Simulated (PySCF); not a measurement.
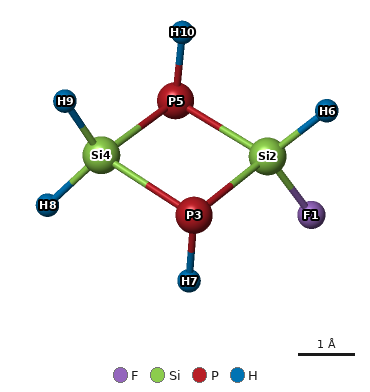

Si2P2H5F, before the relaxation. Style: ball-and-stick. Shown at a tilt.

The start comes from GFN2-xTB.

Level of theory: PBE0-D3(BJ)/def2-SVP geometry optimisation, gas phase (PySCF).

```xyz
10

F    -0.6084   -2.5511   -0.6545
Si   -0.1689   -1.4011    0.3893
P    -1.6302    0.3330    0.4118
Si    0.1841    1.4826   -0.3336
P     1.6132   -0.2878   -0.4374
H    -0.0423   -2.1046    1.6541
H    -2.1302    0.0625   -0.8496
H     0.0204    2.0674   -1.6633
H     0.5737    2.4813    0.6611
H     2.1974   -0.0776    0.7995
```

> What does the optimiser find from here?

The energy falls by 3.95 kcal/mol in 14 geometry steps. Largest force component: 1 eV/Å at the start, 0.01 eV/Å at the end. H6 moves most after the best rigid fit: 0.69 Å. By element the largest moves are H 0.69 Å, F 0.56 Å, P 0.42 Å, Si 0.16 Å. Among the contacts that change: P3–H7 1.384 → 1.435 Å, Si2–H6 1.453 → 1.490 Å, Si4–H8 1.462 → 1.491 Å, P3–Si4 2.274 → 2.287 Å. Among the angles between lasting bonds that change: Si4–P3–H7 95.1° → 89.3°, Si2–P3–Si4 82.5° → 76.8°, Si2–P5–Si4 82.6° → 77.2°. Among other motions, torsion angles change about Si2–P3 by about 30°, Si2–P5 by about 25°, P3–Si4 by about 25°.

Step by step:

```
step  E − E(0), kcal/mol  largest force component, eV/Å
   0                0.00                         1.0268
   1               -2.89                         0.1809
   2               -3.14                         0.0614
   3               -3.19                         0.0437
   4               -3.23                         0.0329
   5               -3.28                         0.0486
   6               -3.32                         0.0726
   7               -3.39                         0.0663
   8               -3.47                         0.0599
   9               -3.62                         0.0778
  10               -3.74                         0.1225
  11               -3.88                         0.0841
  12               -3.94                         0.0408
  13               -3.95                         0.0137
  14               -3.95                         0.0102
```

The structure at the end:

```xyz
10

F    -0.6391   -2.7866   -0.1425
Si   -0.2388   -1.3109    0.4117
P    -1.8351    0.2603    0.0477
Si    0.1140    1.4295   -0.2053
P     1.4318   -0.3461   -0.7598
H     0.0445   -1.4531    1.8681
H    -1.8054   -0.0553   -1.3516
H     0.0381    2.4737   -1.2668
H     0.4938    2.0605    1.0933
H     2.4049   -0.2673    0.2826
```

The end point in the same view:

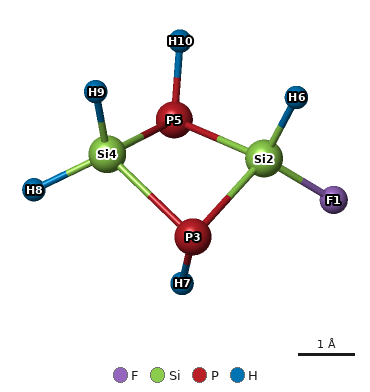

Cost: the PBE0-D3(BJ)/def2-SVP geometry optimisation behind this (10 atoms in its input) needed 50 s of wall time on one thread (processor not recorded).
